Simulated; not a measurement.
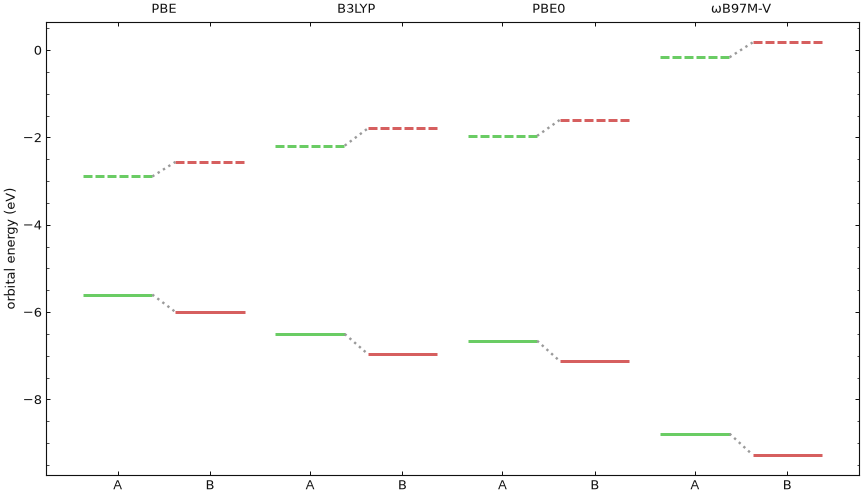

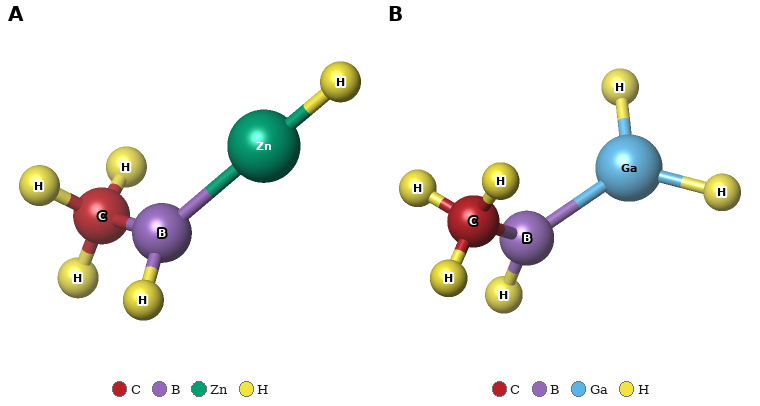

One change: A, CH₅BZn (SMILES C[BH][ZnH]), becomes B, CH₆BGa (SMILES C[BH][GaH2]). ZnH on B is replaced by GaH₂. HOMO (solid) and LUMO (dashed) computed in def2-TZVPP at PBE0-D4/def2-TZVP geometries, both minima by their frequencies, gas phase. Empty levels above zero depend strongly on the basis.

Q: What does the change do to HOMO and LUMO?

A: PBE: the HOMO falls by 0.40 eV, the LUMO rises by 0.33 eV, and the separation goes from 2.71 to 3.44 eV. B3LYP: the HOMO falls by 0.46 eV, the LUMO rises by 0.39 eV, and the separation goes from 4.31 to 5.17 eV. PBE0: the HOMO falls by 0.47 eV, the LUMO rises by 0.37 eV, and the separation goes from 4.69 to 5.54 eV. ωB97M-V: the HOMO falls by 0.48 eV, the LUMO rises by 0.34 eV, and the separation goes from 8.62 to 9.44 eV.

Q: Do the functionals agree on the effect?

A: They agree on the direction for both levels; the HOMO shift lies between −0.48 and −0.40 eV and the LUMO shift between 0.33 and 0.39 eV, while the separations themselves differ by up to 6.0 eV between functionals.
